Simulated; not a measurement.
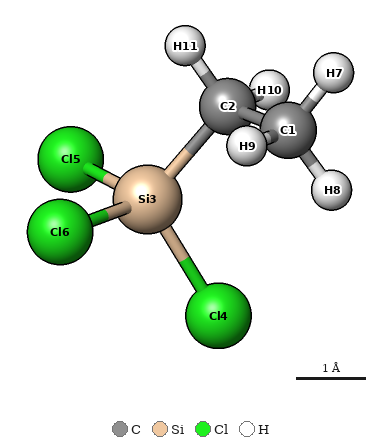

*The structure as given in the input (ball-and-stick view, seen at a tilt; atoms are numbered from 1 in the order of the input).*

## Run report: C2H5Cl3Si, single-point calculation

C2H5Cl3Si, multiplicity 2, set up with UKS wB97X-V/cc-pVDZ.

The geometry comes from this level: PBE0-D4/def2-TZVP.

**The input**
```yaml
crystal:
  periodic: [false, false, false]
  atoms:
    - {symbol: C, position_ang: [0.057252, -1.096452, 0.982765]}
    - {symbol: C, position_ang: [0.589538, -0.373064, -0.249858]}
    - {symbol: Si, position_ang: [-0.361101, 1.145138, -0.711006]}
    - {symbol: Cl, position_ang: [-2.309496, 0.686800, -1.109961]}
    - {symbol: Cl, position_ang: [0.445322, 2.017141, -2.368637]}
    - {symbol: Cl, position_ang: [-0.331681, 2.506386, 0.809471]}
    - {symbol: H, position_ang: [0.660855, -1.979000, 1.203880]}
    - {symbol: H, position_ang: [-0.973296, -1.426091, 0.836162]}
    - {symbol: H, position_ang: [0.077495, -0.450363, 1.862758]}
    - {symbol: H, position_ang: [0.580862, -1.027725, -1.128048]}
    - {symbol: H, position_ang: [1.629449, -0.059770, -0.107026]}
basis:
  gaussian: {orbitals: cc-pVDZ}
magnetization: {spin_polarized: true, initial_magnetization: 1}
hamiltonian: {xc: {name: wB97X-V}}
output: {forces: true}
```

Machine: 4 threads of Arm Neoverse V1, 23 GiB of memory available, shared host.

Run as:
```bash
dft run in.yaml --threads 4 --pin off --events-out ev --progress --plain --max-ram 11315MiB
```

**What the program printed**
```
Error: a molecule whose nuclei and cores have a total charge of 82 cannot have a net charge of 0 together with 1 unpaired electrons
```

**What the run reported**

```json
{"quantity": "outcome", "value": "refused by the program"}
```

**Diagnosis**

This input holds a deliberate fault: the charge and multiplicity don't fit the number of electrons. The program refused the input: “a molecule whose nuclei and cores have a total charge of 82 cannot have a net charge of 0 together with 1 unpaired electrons”

Cost: the run behind this (11 atoms in its input) lasted 0.05 s of wall time on 4 threads of Arm Neoverse V1. The machine was shared, so the time is rough. The program was a development build.
